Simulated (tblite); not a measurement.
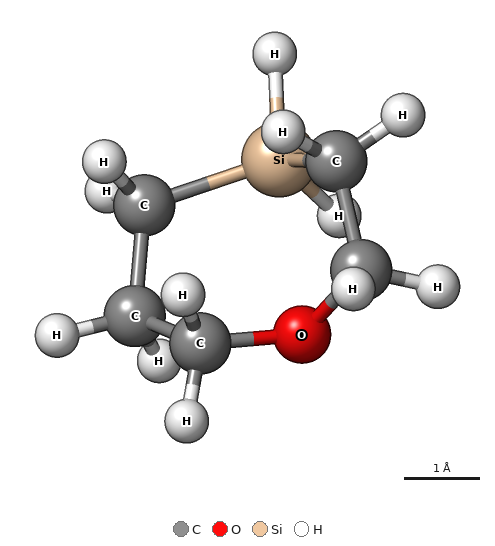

The structure as given in the input (ball-and-stick view, seen at a tilt). Bond lengths as drawn: C–C 1.52 to 1.53 Å, C–H 1.09 to 1.10 Å, C–O 1.41 to 1.42 Å, C–Si 1.91 Å and H–Si 1.46 to 1.47 Å.

Run report: C$_{5}$H$_{12}$OSi, nudged elastic band

C$_{5}$H$_{12}$OSi, SMILES C1COCC[SiH2]C1, computed with GFN2-xTB climbing-image nudged elastic band, gas phase (tblite 0.8.0).

## The program's output
```
image   E - E0 / eV
  0       0.0000
  1       0.2739
  2       0.2201
  3       0.0556
  4      -0.0044
  5      -0.0169
  6      -0.0238
```

This output came from the following input.

## Input
```
{"job": {"xc": "GFN2-xTB", "basis": "xTB", "kind": "neb"}, "charge": 0, "multiplicity": 1}
C     -1.825988     0.293203    -0.113361
C     -1.139448    -1.069348    -0.086324
O     -0.046158    -1.056218    -0.984820
C      1.215709    -1.383215    -0.438468
C      1.743412    -0.231809     0.409612
Si     0.856778     1.341101    -0.215453
C     -0.922813     1.372789     0.471910
H     -2.768288     0.232907     0.437040
H     -2.051588     0.529749    -1.154139
H     -1.838605    -1.853152    -0.409683
H     -0.807950    -1.302430     0.930875
H      1.856025    -1.530535    -1.311461
H      1.162631    -2.330560     0.116002
H      1.524331    -0.394637     1.465494
H      2.824858    -0.160158     0.322666
H      1.558200     2.490415     0.384352
H      0.903797     1.456125    -1.671455
H     -1.368381     2.349191     0.281996
H     -0.886327     1.255832     1.557755
```

The first line tells a small driver script what to run in tblite; the rest is the geometry in Å.

Run as:
```bash
OMP_NUM_THREADS=1 python <driver script> task.json out
```

## Results in brief

```json
{"quantity": "outcome", "value": "converged"}
{"quantity": "forward barrier", "value": "0.274 eV"}
{"quantity": "hardware", "value": "1 CPU thread, shared host"}
{"quantity": "wall time", "value": "2.6 s"}
{"quantity": "peak memory", "value": "0.2 GiB"}
```

Hardware used: one thread of Arm Neoverse V1. The machine was shared with other jobs.
